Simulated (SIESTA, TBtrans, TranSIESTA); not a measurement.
**Green-function transport: two K(110) faces with their outer planes 3.2 Å apart**

How does two K(110) faces with their outer planes 3.2 Å apart carry current as the voltage rises? The current runs along the third cell vector; the first and last atoms are layers of the leads.

Main program and level: SIESTA 5.4.2, TranSIESTA 5.4.2 and TBtrans 5.4.2; PBE, numerical atomic orbitals (DZP), PseudoDojo norm-conserving files converted to PSML; Green functions with half-infinite leads, in the first sound run; inputs show where later runs differ.

## (1) The structure

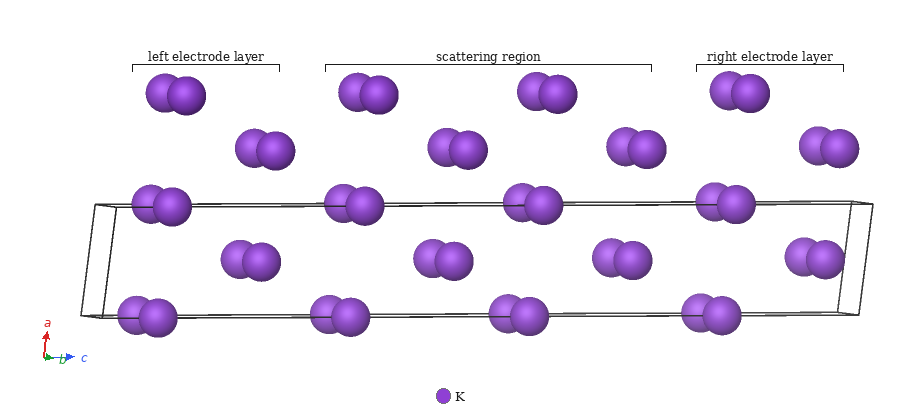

The cell as given, from the side, with the c axis across the page (potassium purple). 2×1×1 cells are drawn. Some periodic images of atoms are drawn too.

The cell holds 8 atoms: 8 K. Its edges and angles: a = 5.280 Å, b = 4.573 Å, c = 29.335 Å, α = 90.0°, β = 90.0°, γ = 54.7°. Regions: left electrode layer, 2 atoms (2 K); scattering region, 4 atoms (4 K); right electrode layer, 2 atoms (2 K). The structure's axis is c.

As a file:

```xyz
8
Lattice="5.2800 0.0000 0.0000 2.6400 3.7335 0.0000 0.0000 0.0000 29.3347" Properties=species:S:1:pos:R:3 pbc="T T T"
K     0.0000    0.0000    1.8668
K     2.6400    0.0000    5.6003
K     0.0000    0.0000    9.3338
K     2.6400    0.0000   13.0673
K     0.0000    0.0000   16.2673
K     2.6400    0.0000   20.0009
K     0.0000    0.0000   23.7344
K     2.6400    0.0000   27.4679
```

## (2) One principal layer of the lead

First the electrode alone: a periodic run of one principal layer, saved for the self-energies. Its Fermi level is the reference for all that follows.

Input file ELEC.fdf:

```
SystemLabel ELEC
NumberOfAtoms 2
NumberOfSpecies 1
%block ChemicalSpeciesLabel
  1 19 K
%endblock ChemicalSpeciesLabel
LatticeConstant 1.0 Ang
%block LatticeVectors
  5.280000 0.000000 0.000000
  2.640000 3.733524 0.000000
  0.000000 0.000000 7.467048
%endblock LatticeVectors
AtomicCoordinatesFormat Ang
%block AtomicCoordinatesAndAtomicSpecies
  0.000000 0.000000 1.866762 1
  2.640000 0.000000 5.600286 1
%endblock AtomicCoordinatesAndAtomicSpecies
XC.Functional GGA
XC.Authors PBE
PAO.BasisSize DZP
PAO.EnergyShift 0.01 Ry
PAO.SplitNorm 0.15
Mesh.Cutoff 300 Ry
ElectronicTemperature 300 K
Spin non-polarized
MaxSCFIterations 200
SCF.MustConverge true
SCF.DM.Tolerance 0.0001
SCF.H.Tolerance 0.001 eV
SCF.Mixer.Method Pulay
SCF.Mixer.Weight 0.05
SCF.Mixer.History 10
WriteMullikenPop 1
%block kgrid.MonkhorstPack
  6 0 0 0.0
  0 6 0 0.0
  0 0 14 0.0
%endblock kgrid.MonkhorstPack
Diag.ParallelOverK true
TS.HS.Save true
TS.DE.Save true
```

On the command line:

```
OMP_NUM_THREADS=1 mpirun -n 4 siesta ELEC.fdf > main.lead.out
```

What it wrote:

```text
[set-up: chosen lines alone; mixer, timer, moment and ruler lines and repeats of a warning are left out throughout]
                           *  WELCOME TO SIESTA  *
reinit: Reading from file ELEC.fdf
reinit: System Label: ELEC
Semicore shell(s) with  8 electrons included in the valence for K
%block PAO.Basis                 # Define Basis set
# WARNING: This information might be incomplete!
K                     4                    # Species label, number of l-shells
 n=3   0   1                         # n, l, Nzeta
   3.476
   1.000
 n=4   0   2                         # n, l, Nzeta
  10.012      7.726
   1.000      1.000
 n=3   1   1                         # n, l, Nzeta
   4.065
   1.000
 n=4   1   1                         # n, l, Nzeta
  10.012
   1.000
%endblock PAO.Basis
siesta: System type = bulk
initatomlists: Number of atoms, orbitals, and projectors:      2    18    36
redata: Spin configuration                          = none
redata: Mesh Cutoff                                 =   300.0000 Ry
redata: Max. number of SCF Iter                     =      200
Total number of electrons:    18.000000
siesta: k-grid: Number of k-points = 276
Attempting to read DM from file... Failed...
InitMesh: MESH = 50 x 48 x 90 = 216000
InitMesh: Mesh cutoff (required, used) =   300.000   352.728 Ry
[...]
iscf     Eharris(eV)        E_KS(eV)     FreeEng(eV)     dDmax    Ef(eV) dHmax(eV)
   scf:    1    -1634.865671    -1634.209122    -1634.213459  0.576737 -2.565069  1.983977
   scf:    2    -1634.231904    -1634.220556    -1634.224893  0.005180 -2.571322  1.856459
   scf:    3    -1634.358749    -1634.297238    -1634.301584  0.070825 -2.658761  0.033460
   scf:    4    -1634.292219    -1634.294991    -1634.299339  0.013573 -2.678900  0.333839
   scf:    5    -1634.299092    -1634.297261    -1634.301607  0.012261 -2.665897  0.000649
mix: Pulay -- inversion failed, > SVD [rank/size] 2 / 4
   scf:    6    -1634.297261    -1634.297261    -1634.301607  0.000024 -2.665876  0.000014
SCF Convergence by DM+H criterion
max |DM_out - DM_in|         :     0.0000235481
max |H_out - H_in|      (eV) :     0.0000139588
SCF cycle converged after 6 iterations
[...]
siesta: E_KS(eV) =            -1634.2973
[...]
Max    0.000000    constrained
[...]
siesta: Final energy (eV):
siesta:  Band Struct. =    -367.340551
siesta:       Kinetic =     556.400221
siesta:       Hartree =     518.160290
siesta:         Edftu =       0.000000
siesta:       Eso     =       0.000000
siesta:    Ext. field =       0.000000
siesta:         Exch. =    -321.584234
siesta:         Corr. =     -23.847052
siesta:     Bulk bias =       0.000000
siesta:   Exch.-corr. =    -345.431286
siesta:  Ion-electron =   -1641.889689
siesta:       Ion-ion =    -721.536796
siesta:       Ekinion =       0.000000
siesta: D3 dispersion =       0.000000
siesta:         Total =   -1634.297261
siesta:         Fermi =      -2.665876
[...]
WARNING: BASIS_ENTHALPY and BASIS_HARRIS_ENTHALPY files are deprecated. They will be removed in future releases.
[...]
Mulliken Atomic Populations:
Atom #   charge [q] valence [e]  Species
     1     0.000000    9.000000  K
     2    -0.000000    9.000000  K
--------------------
 Total    -0.000000
[...]
Job completed
Job completed
```

Run time: 2.8 s. Hardware: 4 MPI ranks of Arm Neoverse V1, shared host; peak memory 0.75 GiB.

This step gave:

- free energy: -1634.3016 eV
- Fermi energy: -2.666 eV
- orbitals: 18
- largest coupling past the next principal layer: 0 eV

SIESTA lists orbital radii in bohr. The longest on the lead's atoms, 10.01 bohr, is 5.30 Å, so two such orbitals overlap up to 10.60 Å; the nearest atoms of layers two apart are 11.51 Å apart. The projectors of the pseudopotentials let the Hamiltonian reach a little farther than the overlap.

The open system couples each principal layer to its neighbours alone. The stored Hamiltonian has no element past the next layer.

## (3) The junction at zero bias

This step: PBE, numerical atomic orbitals (DZP), PseudoDojo norm-conserving files converted to PSML; open system by non-equilibrium Green functions (TranSIESTA 5.4.2).

Now the junction itself. A periodic cycle gives a start, then the density is found from Green functions with open boundaries, summed on a complex contour that starts below the deepest valence shell.

Input file DEV.fdf:

```
SystemLabel DEV
NumberOfAtoms 8
NumberOfSpecies 1
%block ChemicalSpeciesLabel
  1 19 K
%endblock ChemicalSpeciesLabel
LatticeConstant 1.0 Ang
%block LatticeVectors
  5.280000 0.000000 0.000000
  2.640000 3.733524 0.000000
  0.000000 0.000000 29.334667
%endblock LatticeVectors
AtomicCoordinatesFormat Ang
%block AtomicCoordinatesAndAtomicSpecies
  0.000000 0.000000 1.866762 1
  2.640000 0.000000 5.600286 1
  0.000000 0.000000 9.333810 1
  2.640000 0.000000 13.067333 1
  0.000000 0.000000 16.267333 1
  2.640000 0.000000 20.000857 1
  0.000000 0.000000 23.734381 1
  2.640000 0.000000 27.467905 1
%endblock AtomicCoordinatesAndAtomicSpecies
XC.Functional GGA
XC.Authors PBE
PAO.BasisSize DZP
PAO.EnergyShift 0.01 Ry
PAO.SplitNorm 0.15
Mesh.Cutoff 300 Ry
ElectronicTemperature 300 K
Spin non-polarized
MaxSCFIterations 200
SCF.MustConverge true
SCF.DM.Tolerance 0.002
SCF.H.Tolerance 0.03 eV
TS.SCF.DM.Tolerance 0.0001
TS.SCF.H.Tolerance 2.205e-04 Ry
SCF.Mixer.Method Pulay
SCF.Mixer.Weight 0.05
SCF.Mixer.History 10
WriteMullikenPop 1
%block kgrid.MonkhorstPack
  6 0 0 0.0
  0 6 0 0.0
  0 0 2 0.0
%endblock kgrid.MonkhorstPack
%block TS.Elecs
  Left
  Right
%endblock TS.Elecs
%block TS.Elec.Left
  HS ELEC.TSHS
  DM-init bulk
  chemical-potential Left
  semi-inf-direction -A3
  electrode-position 1
  bulk true
  Eta 0.0001 eV
  Out-of-core true
  tbt.Out-of-core false
%endblock TS.Elec.Left
%block TS.Elec.Right
  HS ELEC.TSHS
  DM-init bulk
  chemical-potential Right
  semi-inf-direction +A3
  electrode-position end -1
  bulk true
  Eta 0.0001 eV
  Out-of-core true
  tbt.Out-of-core false
%endblock TS.Elec.Right
%block TS.ChemPots
  Left
  Right
%endblock TS.ChemPots
%block TS.ChemPot.Left
  mu V/2
  contour.eq
    begin
      C-Left
      T-Left
    end
%endblock TS.ChemPot.Left
%block TS.Contour.C-Left
  part circle
  from -60.0 eV + V/2 to -10 kT + V/2
  points 40
  method g-legendre
%endblock TS.Contour.C-Left
%block TS.Contour.T-Left
  part tail
  from prev to inf
  points 10
  method g-fermi
%endblock TS.Contour.T-Left
%block TS.ChemPot.Right
  mu -V/2
  contour.eq
    begin
      C-Right
      T-Right
    end
%endblock TS.ChemPot.Right
%block TS.Contour.C-Right
  part circle
  from -60.0 eV - V/2 to -10 kT - V/2
  points 40
  method g-legendre
%endblock TS.Contour.C-Right
%block TS.Contour.T-Right
  part tail
  from prev to inf
  points 10
  method g-fermi
%endblock TS.Contour.T-Right
TS.Elecs.Neglect.Principal true
TS.Contours.Eq.Pole 2.5 eV
%block TS.Contours.nEq
  neq
%endblock TS.Contours.nEq
%block TS.Contour.nEq.neq
  part line
  from -|V|/2 - 5 kT to |V|/2 + 5 kT
  delta 0.02 eV
  method mid-rule
%endblock TS.Contour.nEq.neq
Diag.ParallelOverK true
SaveElectrostaticPotential true
DM.UseSaveDM true
SolutionMethod transiesta
TS.Voltage 0 eV
TS.SCF.dQ.Converge false
TS.Contours.nEq.Eta 0.005 eV
```

On the command line:

```
OMP_NUM_THREADS=1 mpirun -n 4 siesta DEV.fdf > main.scf0.out
```

What it wrote:

```text
[set-up: chosen lines alone; mixer, timer, moment and ruler lines and repeats of a warning are left out throughout]
                           *  WELCOME TO SIESTA  *
reinit: Reading from file DEV.fdf
reinit: System Label: DEV
Semicore shell(s) with  8 electrons included in the valence for K
# WARNING: This information might be incomplete!
siesta: System type = bulk
initatomlists: Number of atoms, orbitals, and projectors:      8    72   144
redata: Spin configuration                          = none
redata: Mesh Cutoff                                 =   300.0000 Ry
redata: Max. number of SCF Iter                     =      200
Total number of electrons:    72.000000
siesta: k-grid: Number of k-points = 46
Electrode: Left has very few k-points in the semi-infinite direction, at least 20 is recommended.
ts: Voltage                                         =    0.0000 Volts
ts: Electronic temperature                          =  300.000000 K
ts: Solution method                                 =    BTD
ts:           >> Electrodes <<
ts: >> Left
ts:   Semi-infinite direction for electrode         = negative wrt. E3
ts:   Chemical shift                                =    0.000000 eV
ts:   Electronic temperature                        =  300.000000 K
ts:   Bulk H, S in electrode region                 =    T
ts: >> Right
ts:   Semi-infinite direction for electrode         = positive wrt. E3
ts:   Chemical shift                                =    0.000000 eV
ts:   Electronic temperature                        =  300.000000 K
ts:   Bulk H, S in electrode region                 =    T
ts:            >> Residual contour <<
ts:    Number of poles                              =   16
ts:          >> Equilibrium contour <<
 Left principal cell is perfect!
 Right principal cell is perfect!
Attempting to read DM, EDM from TSDE file... Failed...
Attempting to read DM from file... Failed...
transiesta: Initialization run using siesta
InitMesh: MESH = 50 x 48 x 324 = 777600
InitMesh: Mesh cutoff (required, used) =   300.000   337.155 Ry
[...]
iscf     Eharris(eV)        E_KS(eV)     FreeEng(eV)     dDmax    Ef(eV) dHmax(eV)
   scf:    1    -6538.661567    -6536.719185    -6536.732454  0.586692 -2.571120  2.277565
   scf:    2    -6535.688965    -6536.529436    -6536.544090  0.041428 -2.526690  7.726667
   scf:    3    -6536.953916    -6536.810680    -6536.825282  0.018821 -2.561291  3.835922
   scf:    4    -6537.328574    -6537.084093    -6537.098590  0.046971 -2.727065  1.844505
   scf:    5    -6537.169855    -6537.140160    -6537.154329  0.029528 -2.837558  0.331663
   scf:    6    -6537.134713    -6537.139888    -6537.154253  0.003848 -2.831648  0.392256
   scf:    7    -6537.117259    -6537.134963    -6537.148974  0.006836 -2.826406  0.715235
   scf:    8    -6537.139000    -6537.137103    -6537.151140  0.003933 -2.843925  0.673624
   scf:    9    -6537.140646    -6537.138997    -6537.153085  0.001334 -2.847228  0.526261
   scf:   10    -6537.142039    -6537.141619    -6537.155852  0.002629 -2.842224  0.068793
   scf:   11    -6537.141464    -6537.141579    -6537.155829  0.001596 -2.836865  0.047817
   scf:   12    -6537.141533    -6537.141597    -6537.155831  0.002058 -2.844890  0.074760
   scf:   13    -6537.141693    -6537.141654    -6537.155894  0.000913 -2.841798  0.025258
SCF Convergence by DM+H criterion
max |DM_out - DM_in|         :     0.0009133370
max |H_out - H_in|      (eV) :     0.0252577772
SCF cycle converged after 13 iterations
[...]
*  WELCOME TO TRANSIESTA  *
[...]
transiesta: Initializing bulk DM in electrodes.
[...]
transiesta: Charge distribution, target =     72.00000
Total charge                  [Q]  :     72.00216
Device                        [D]  :     35.81211
Left                          [E1] :    17.80221
Left                 / device [C1] :     0.19392
Right                         [E2] :    17.80221
Right                / device [C2] :     0.19392
Other                         [O]  :      0.19779
Excess charge                [dQ]  :  2.15621E-03
ts-q:         D        E1        C1        E2        C2         dQ
ts-q:    35.726    17.802     0.183    17.802     0.183 -0.106E+00
[...]
iscf     Eharris(eV)        E_KS(eV)     FreeEng(eV)     dDmax    Ef(eV) dHmax(eV)
ts-scf:    1    -8103.449955    -8103.950338    -8103.950338  0.012490 -2.841798  1.513578
ts-q:    35.984    17.802     0.215    17.802     0.215  0.216E+00
ts-scf:    2    -8105.515559    -8105.035916    -8105.035916  0.036215 -2.841798  2.850339
ts-q:    35.824    17.802     0.194    17.802     0.194  0.149E-01
ts-scf:    3    -8103.661086    -8104.385778    -8104.385778  0.023626 -2.841798  0.211595
ts-q:    35.812    17.802     0.193    17.802     0.193  0.701E-03
ts-scf:    4    -8104.285036    -8104.336739    -8104.336739  0.001631 -2.841798  0.007706
ts-q:    35.807    17.802     0.192    17.802     0.192 -0.639E-02
ts-scf:    5    -8104.277636    -8104.307977    -8104.307977  0.000867 -2.841798  0.090525
ts-q:    35.811    17.802     0.192    17.802     0.192 -0.252E-02
ts-scf:    6    -8104.334755    -8104.321029    -8104.321029  0.000451 -2.841798  0.033547
ts-q:    35.836    17.802     0.195    17.802     0.195  0.282E-01
ts-scf:    7    -8104.521841    -8104.423126    -8104.423126  0.003582 -2.841798  0.418605
ts-q:    35.813    17.802     0.193    17.802     0.193  0.615E-03
ts-scf:    8    -8104.236807    -8104.332884    -8104.332884  0.003167 -2.841798  0.014617
ts-q:    35.812    17.802     0.193    17.802     0.193  0.814E-05
ts-scf:    9    -8104.329483    -8104.331234    -8104.331234  0.000133 -2.841798  0.001459
ts-q:    35.813    17.802     0.193    17.802     0.193 -0.968E-04
ts-scf:   10    -8104.329640    -8104.330446    -8104.330446  0.000052 -2.841798  0.004021
ts-q:    35.813    17.802     0.193    17.802     0.193  0.797E-03
ts-scf:   11    -8104.336789    -8104.333548    -8104.333548  0.000108 -2.841798  0.017082
mix: Pulay -- inversion failed, > SVD [rank/size] 5 / 9
ts-q:    35.812    17.802     0.193    17.802     0.193 -0.423E-04
ts-scf:   12    -8104.327834    -8104.330761    -8104.330761  0.000122 -2.841798  0.002798
ts-q:    35.812    17.802     0.193    17.802     0.193 -0.225E-03
ts-scf:   13    -8104.329517    -8104.330154    -8104.330154  0.000023 -2.841798  0.000045
SCF Convergence by DM+H criterion
max |DM_out - DM_in|         :     0.0000229767
max |H_out - H_in|      (eV) :     0.0000449612
     Q(TS) - Q(dev)          :    -0.0002253400
SCF cycle converged after 13 iterations
[...]
siesta: E_KS(eV) =            -6537.1192
[...]
Max    0.194071    constrained
[...]
Max    0.194071    constrained
[...]
transiesta: Charge distribution, target =     72.00000
Total charge                  [Q]  :     71.99977
Device                        [D]  :     35.81234
Left                          [E1] :    17.80221
Left                 / device [C1] :     0.19261
Right                         [E2] :    17.80221
Right                / device [C2] :     0.19261
Other                         [O]  :      0.19779
Excess charge                [dQ]  : -2.25340E-04
[...]
siesta: Final energy (eV):
siesta:  Band Struct. =   -1481.327334
siesta:       Kinetic =    2226.203721
siesta:       Hartree =    2065.239444
siesta:         Edftu =       0.000000
siesta:       Eso     =       0.000000
siesta:    Ext. field =       0.000000
siesta:         Exch. =   -1286.577614
siesta:         Corr. =     -95.428112
siesta:     Bulk bias =       0.000000
siesta:   Exch.-corr. =   -1382.005726
siesta:  Ion-electron =   -6564.955027
siesta:       Ion-ion =   -2881.601613
siesta:       Ekinion =       0.000000
siesta: D3 dispersion =       0.000000
siesta:         Total =   -6537.119201
ts:         E-dN  =       0.000000
ts:     Band Stru =    -739.656298
ts:       Kinetic =    1113.594375
ts:      Ion-elec =   -7019.556634
ts:         Total =   -8104.330154
siesta:         Fermi =      -2.841798
siesta: Atomic forces (eV/Ang):
siesta:      1   -0.000000   -0.000000    0.000026
siesta:      2    0.000000   -0.000000   -0.005431
siesta:      3   -0.000000    0.000000    0.008658
siesta:      4   -0.000000   -0.000000   -0.194071
siesta:      5   -0.000000   -0.000000    0.194071
siesta:      6   -0.000000    0.000000   -0.008658
siesta:      7    0.000000   -0.000000    0.005431
siesta:      8   -0.000000    0.000000   -0.000026
siesta: ----------------------------------------
siesta:    Tot   -0.000000    0.000000    0.000000
[...]
WARNING: BASIS_ENTHALPY and BASIS_HARRIS_ENTHALPY files are deprecated. They will be removed in future releases.
[...]
Mulliken Atomic Populations:
Atom #   charge [q] valence [e]  Species
     1    -0.000013    9.000013  K
     2     0.002603    8.997397  K
     3    -0.001339    9.001339  K
     4    -0.001138    9.001138  K
     5    -0.001138    9.001138  K
     6    -0.001339    9.001339  K
     7     0.002603    8.997397  K
     8    -0.000013    9.000013  K
--------------------
 Total     0.000225
[...]
Job completed
Job completed
```

Elapsed: 19 s, on 4 MPI ranks; peak memory 0.93 GiB.

Numbers from this step:

```yaml
orbitals: 72
excess_charge_of_the_open_region: -2.25e-4 e
```

The potential energy less E_F, planar mean oscillates, so the rows of the table below give means over windows of 3.71 Å about each position, cut where the curve ends. Its maxima inside the range that stand out by 2 % of the span (Å: eV): 3.7: 1.72, 7.4: 1.72, 11.2: 1.74, 14.7: 1.10, 18.1: 1.74, 21.9: 1.72, 25.6: 1.72. Its minima: 1.9: -9.40, 5.6: -9.44, 9.3: -9.44, 13.0: -9.33, 16.3: -9.33, 20.0: -9.44, 23.8: -9.20, 27.5: -9.31.

Electrostatic, planar mean. Potential energy less E_F, planar mean against z; means over each step:

```
z (Å)  potential energy less E_F, planar mean (eV)
 1.85                                        -1.47
 5.56                                        -1.47
 9.27                                        -1.46
12.98                                        -1.52
16.69                                        -1.47
20.40                                        -1.46
24.11                                        -1.46
27.82                                        -1.88
```

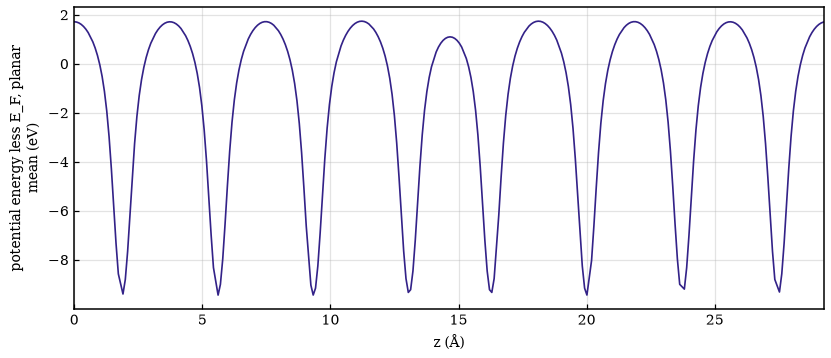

Potential energy less E_F, planar mean against z.

The open region is not held to a fixed charge; it ends 2.2e-4 electron under neutrality, which is small.

(Part 1 of 3 ends here.)

[Logs are printed without paths, hosts, clocks, repeated set-up lines and the standing remarks that a program may print on its own settings, such as how far it seeks lower states.]

[Hosts, paths, dates, database ids (printed as entryN), source tags and the programs' standing remarks are cut or masked in the printed files.]

[The hand estimate by Mott's formula is printed only where it lies within 25 % of the full integral.]
